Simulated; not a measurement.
Consider Pt(100).

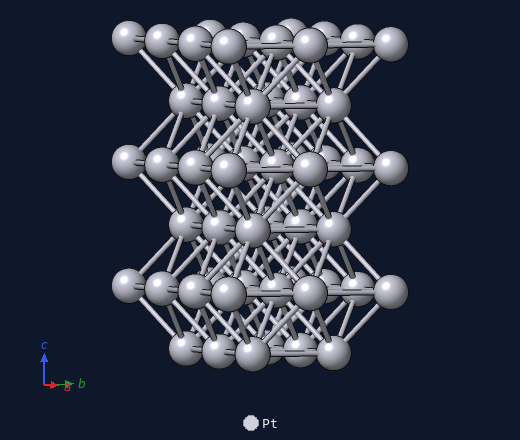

The structure (platinum light grey). 3×2×1 cells are drawn. Some periodic images of atoms are drawn too.

The cell holds 6 atoms: 6 Pt. Its edges and angles: a = 2.772 Å, b = 2.772 Å, c = 27.800 Å, α = 90.0°, β = 90.0°, γ = 90.0°. Vacuum lies along c.

```
Pt
1.0
     2.77186    0.00000    0.00000
     0.00000    2.77186    0.00000
     0.00000    0.00000   27.80000
Pt
6
Cartesian
  1.3859 1.3859 9.0000
  0.0000 0.0000 10.9600
  1.3859 1.3859 12.9200
  0.0000 0.0000 14.8800
  1.3859 1.3859 16.8400
  0.0000 0.0000 18.8000
```

Method: plane-wave DFT, PBE, built-in PAW. Settings: cutoff 420 eV, 18×18×1 k-mesh, Fermi-Dirac occupations, smearing width 0.1 eV, metal Pt, face 100, 6 layers. The atoms are held at bulk positions with the tabulated experimental lattice constant.

Running mean over 1.96 Å of the planar mean; the ramp of the sawtooth is left out.

What does the calculation give for the electron's electrostatic potential energy less the Fermi level against z?

In the vacuum the potential turns flat, and its height over the Fermi level, 5.66 eV, is the work function of the face beside that plateau.

The electron's electrostatic potential energy less the Fermi level by z:

| z (Å) | electron's electrostatic potential energy less the Fermi level (eV) |
| --- | --- |
| 4 | 5.66 |
| 6 | 5.62 |
| 8 | -3.02 |
| 10 | -12.0 |
| 12 | -12.3 |
| 14 | -12.3 |
| 16 | -12.3 |
| 18 | -12.0 |
| 20 | -0.495 |
| 22 | 5.64 |
| 24 | 5.66 |

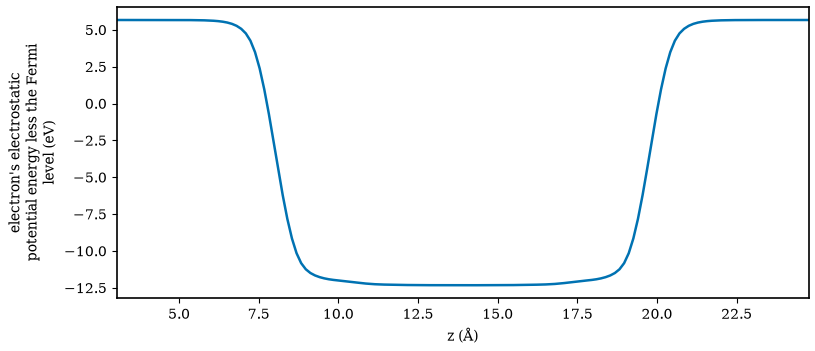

Electron's electrostatic potential energy less the Fermi level, plotted against z.

Measured cost of this study's runs, whether or not they are used above (PBE, Pt, 6 atoms, k-mesh 18×18×1, cutoff 420 eV), all on 4 threads of Intel Xeon Platinum 8259CL at 2.50GHz (Skylake/Cascade Lake), shared host:

| run | runs | wall time |
| --- | --- | --- |
| SCF | 8 | 17 to 24 s each |
| SCF (altered settings) | 2 | 21 to 22 s each |

[Logs are printed without paths, hosts, clocks, repeated set-up lines and the standing remarks that a program may print on its own settings, such as how far it seeks lower states.]

[Hosts, paths, dates, database ids (printed as entryN), source tags and the programs' standing remarks are cut or masked in the printed files.]

[Maps of the electrostatic potential energy from the program leave out the sawtooth potential of an applied field or a dipole correction, so their vacuum need not be flat; planar profiles and work functions include it.]
